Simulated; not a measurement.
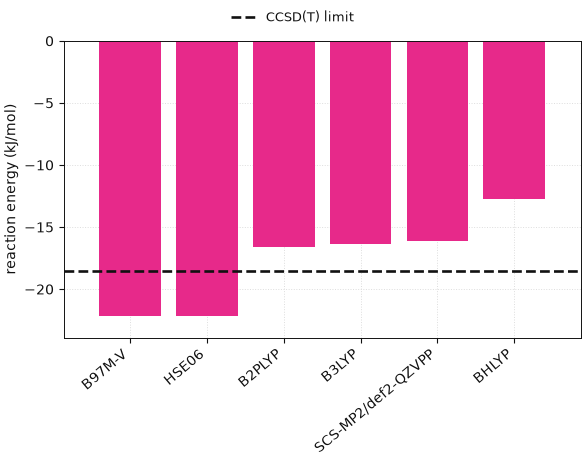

Electronic reaction energy of CH₆OSSi (C[SiH](O)S) + PH₃ (P) → SiPH₅SO (O[SiH](P)S) + CH₄ (C) (SMILES in brackets) at several levels (functionals in def2-TZVPP unless a basis is named), isolated molecules at PBE0-D4 triple-zeta geometries, minima by their frequencies, no zero-point or thermal terms. The line is frozen-core CCSD(T) at the basis limit (MP2 extrapolated from triple and quadruple zeta, plus CCSD(T) less MP2 in a smaller set). B2PLYP holds a correlation term that converges slowly with the basis, so part of the distance to the limit is basis error. No dispersion term is added to HSE06, B2PLYP, B3LYP and BHLYP. The distance of SCS-MP2/def2-QZVPP to the limit includes basis error.

Question: What range do the values span, the line included?

Answer: From −22.1 kJ/mol (B97M-V) to −12.7 kJ/mol (BHLYP).

Question: Which level comes closest to the line (CCSD(T) limit), and which misses most?

Answer: Closest B2PLYP (−16.6 kJ/mol), against −18.6 kJ/mol; farthest BHLYP (−12.7 kJ/mol).
